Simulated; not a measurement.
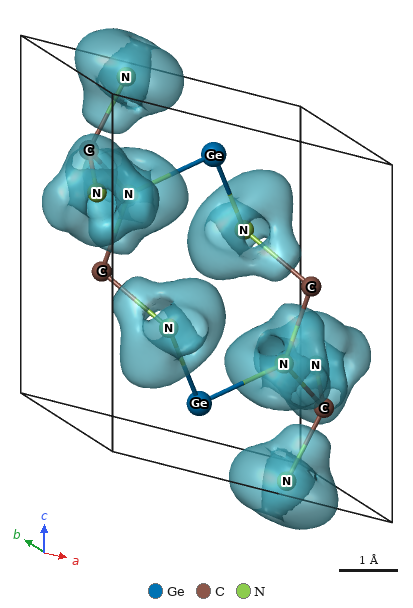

Figure 1: GeC2N4. Isosurface of the electron localisation function at 0.7 (cyan), seen at an oblique angle. Only the valence region is drawn (cores and ρ < 0.01 e/Å³ removed). Sticks mark near contacts.

Space group P2₁/m; a cell that goes back to a database of computed crystals (as listed there, or changed since), not necessarily the ambient phase; started from the beta-nitride host prototype, which need not be the ambient phase; not relaxed (largest force 0.3 eV/Å); computed pressure about −4 GPa in this cell.

Computed with DFT, HSE06, plane waves, PAW.

Q: Identify the bonds, lone pairs and shells in this picture.

A: The ELF exceeds this value in eight regions on N in which the atom's valence shell and bonds are merged, counted in one cell of 14 atoms. Regions shared between cells count once. Along the contacts the grid gives the following. C–N (1.42 Å): the ELF peaks at about 0.90 between the atoms; a shared electron pair. Ge–N (1.75 Å): the ELF peaks at about 0.85 in the valence shell of N, 0.6 Å from its nucleus, and is about 0.65 at the midpoint.

Timing: the HSE06 single point behind this (14 atoms in its input) took 86 s of wall time on one NVIDIA H100 GPU, with 2 threads of AMD EPYC 7R13 (Zen 3). The machine was shared, so the time is rough. The program was a development build.
